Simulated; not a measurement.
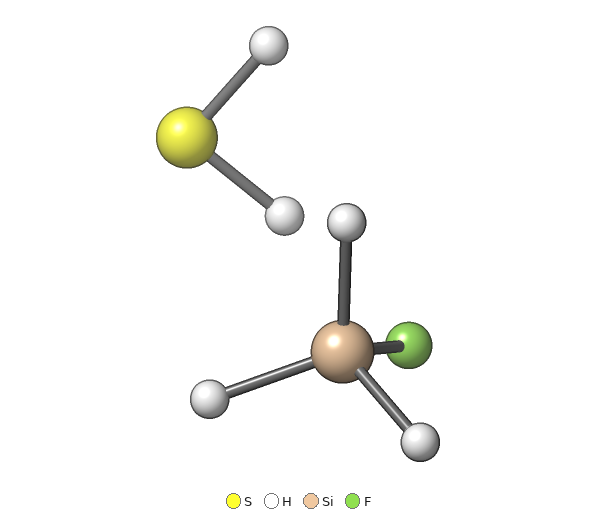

The geometry was computed by an optimisation with PBE-D4/def2-SVP. No frequency run is at hand to confirm it as a minimum. Properties computed with RKS PBE-D4/def2-SVP.

Predict the main results.

The species is FH5SSi (`F[SiH3].S`).
- dipole moment: 1.21 D
- dispersion correction: −11.5 kJ/mol

The run behind this (8 atoms in its input) took 5.5 s of wall time on 4 threads of Intel Xeon 6975P-C. The host was shared, and the program was a development build.
